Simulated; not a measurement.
Input

```
crystal:
  periodic: [false, false, false]
  atoms:
    - symbol: C
      position_ang: [-1.594122, -0.061128, -0.528733]
    - symbol: C
      position_ang: [-0.383168, -0.603070, -0.767779]
    - symbol: C
      position_ang: [0.928922, 0.093950, -0.606019]
    - symbol: Cl
      position_ang: [0.418543, 1.663861, 2.435149]
    - symbol: Ga
      position_ang: [1.021373, -0.113377, 1.350418]
    - symbol: H
      position_ang: [-1.703651, 0.993767, -0.251479]
    - symbol: H
      position_ang: [-2.507277, -0.655058, -0.619647]
    - symbol: H
      position_ang: [-0.336223, -1.670509, -1.026613]
    - symbol: H
      position_ang: [0.883011, 1.166656, -0.844183]
    - symbol: H
      position_ang: [1.746091, -0.390733, -1.156666]
    - symbol: H
      position_ang: [1.256576, -1.388302, 2.205716]
basis:
  gaussian: {orbitals: def2-SVPD}
hamiltonian: {xc: {name: PBE0}}
output: {forces: true, orbitals: {seedname: orbitals}}
```

Command:

```sh
dft run input.yaml --threads 2 --pin off --max-ram 4350MiB --events-out events.jsonl --progress --plain --runs-dir runs
```

Geometry: r2SCAN-D4/def2-SVP.

Method: isolated molecule in a Gaussian basis; Kohn-Sham density functional theory, functional PBE0.

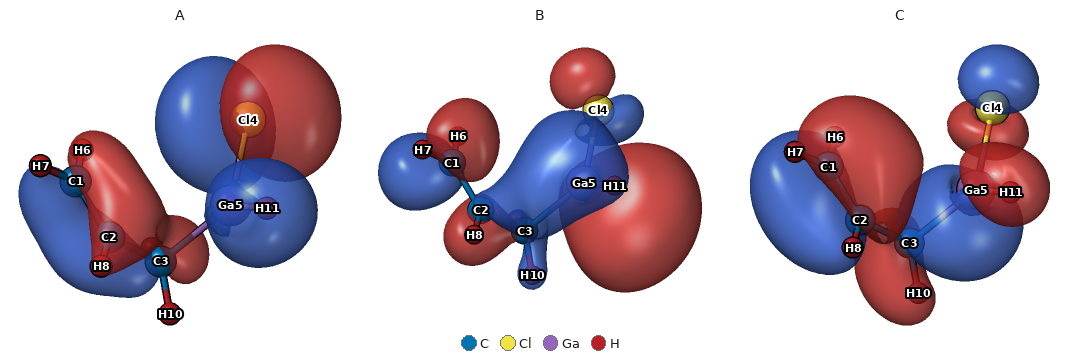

C3H6ClGa (SMILES C=C[CH2][GaH][Cl]). Three frontier orbitals at ±0.06 Å⁻³ᐟ² (red and blue are the two phases), in no order.

Question: Which picture is the HOMO−1, the HOMO and the LUMO?

Answer: A is the HOMO−1 (−8.56 eV). It lies mainly on Cl4 (about 65 %), Ga5 (about 10 %), H11 (about 5 %) and C2 (about 5 %); largely a lone pair of Cl4. C is the HOMO (−7.13 eV). By Hirshfeld shares it lies mainly on C1 (about 30 %), C3 (about 20 %), C2 (about 20 %), Ga5 (about 15 %) and Cl4 (about 5 %). B is the LUMO (−1.42 eV). It lies mainly on Ga5 (about 55 %), C1 (about 15 %), Cl4 (about 5 %) and C2 (about 5 %).

Question: What is the HOMO–LUMO gap?

Answer: 5.71 eV between the orbital energies.

Timing: the run behind this (11 atoms in its input) needed 5.4 s of wall time on 2 threads of Intel Xeon Platinum 8488C (Sapphire Rapids). The host was shared, so the time is rough. The program was a development build.
